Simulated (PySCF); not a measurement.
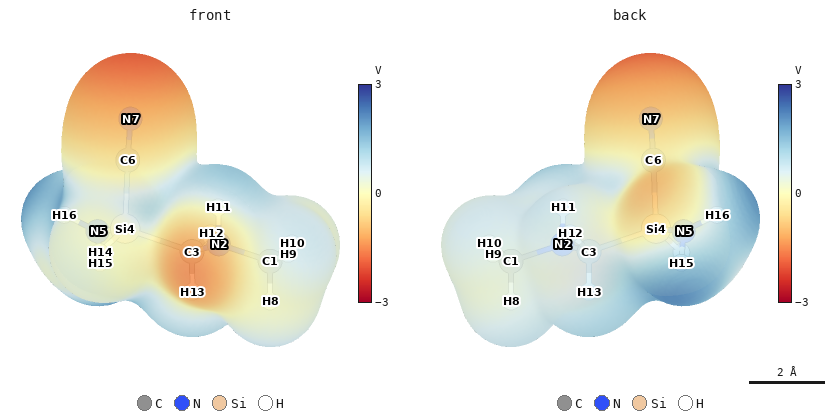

Figure 1: C3H9N3Si. The molecular electrostatic potential painted on the density surface at 0.002 e/bohr³, seen from the front and from behind; red is negative and blue positive.

Geometry: GFN2-xTB.

Theory: PySCF 2.14.0, CAM-B3LYP/def2-SVPD, SCF density, gas phase.

```yaml
atoms:
  - { symbol: C, position_ang: [2.5851, 0.5558, 0.3348] }
  - { symbol: N, position_ang: [1.1789, 0.6418, 0.6716] }
  - { symbol: C, position_ang: [0.3952, -0.4493, 0.1169] }
  - { symbol: Si, position_ang: [-1.4285, -0.2589, 0.6203] }
  - { symbol: N, position_ang: [-2.3388, -1.4541, -0.2190] }
  - { symbol: C, position_ang: [-2.0415, 1.3625, -0.0900] }
  - { symbol: N, position_ang: [-2.3828, 2.3727, -0.5082] }
  - { symbol: H, position_ang: [2.9940, -0.3528, 0.7795] }
  - { symbol: H, position_ang: [3.1060, 1.4139, 0.7562] }
  - { symbol: H, position_ang: [2.7744, 0.5233, -0.7498] }
  - { symbol: H, position_ang: [0.8072, 1.5271, 0.3396] }
  - { symbol: H, position_ang: [0.4986, -0.5251, -0.9797] }
  - { symbol: H, position_ang: [0.8018, -1.3782, 0.5284] }
  - { symbol: H, position_ang: [-1.5784, -0.1454, 2.0765] }
  - { symbol: H, position_ang: [-2.0337, -2.4139, -0.2063] }
  - { symbol: H, position_ang: [-3.3452, -1.4103, -0.2148] }
```

**Where is the surface potential most negative and most positive?**

The most negative region (about −1.8 V, or −42 kcal/mol for a unit charge) lies over N7, the most positive (about +2.0 V, or +46 kcal/mol for a unit charge) over H15. N7 is a likely acceptor of a hydrogen bond.

**How polar is the molecule by this calculation?**

Its dipole moment is 4.23 D.

The TDDFT CAM-B3LYP/def2-SVPD run behind this (16 atoms in its input) took 1.7 min of wall time on one thread of Arm Neoverse N1, with a peak memory of 0.98 GiB. The host was shared, so the time is rough.
